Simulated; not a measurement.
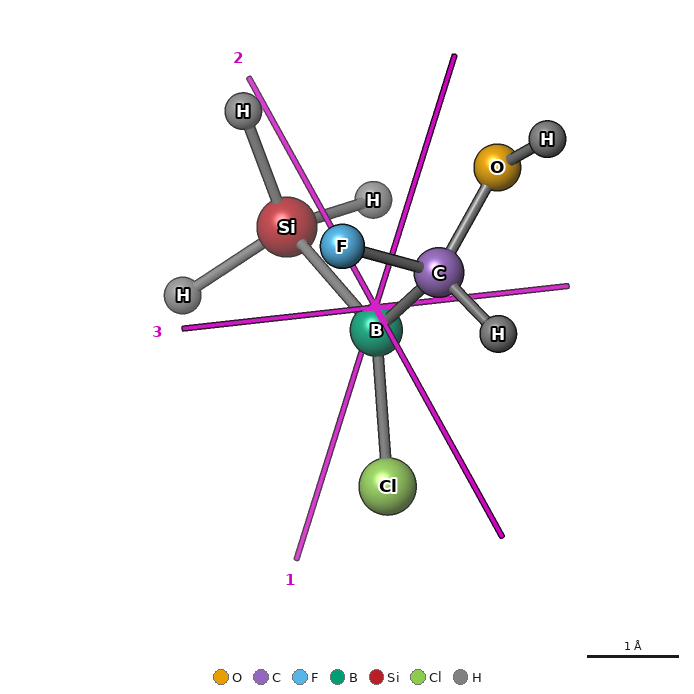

The three principal axes of inertia are drawn and numbered. Depth is shown by fading: the farther an atom, the more it takes the colour of the background. The computed structure is the end point of a PBE0-D4/def2-TZVP optimisation. No frequency run is at hand to confirm it as a minimum. Masses are those of the most abundant isotopes; constants are for the rigid equilibrium geometry.

> Which line is the a axis (least moment of inertia), which b and which c?

a is line 1, b is line 2, c is line 3; the moments are 232, 294, 433 u Å².

> What kind of rotor is it, and what are its rotational constants in MHz?

An asymmetric top (C1): A = 2176, B = 1717, C = 1167 MHz. Ray's parameter κ is 0.09, midway between the limits.

Run time: the PBE0-D4/def2-TZVP relaxation behind this (11 atoms in its input) took 2.3 min of wall time on 4 threads of Arm Neoverse V1. The host was shared with other jobs. The program was a development build.
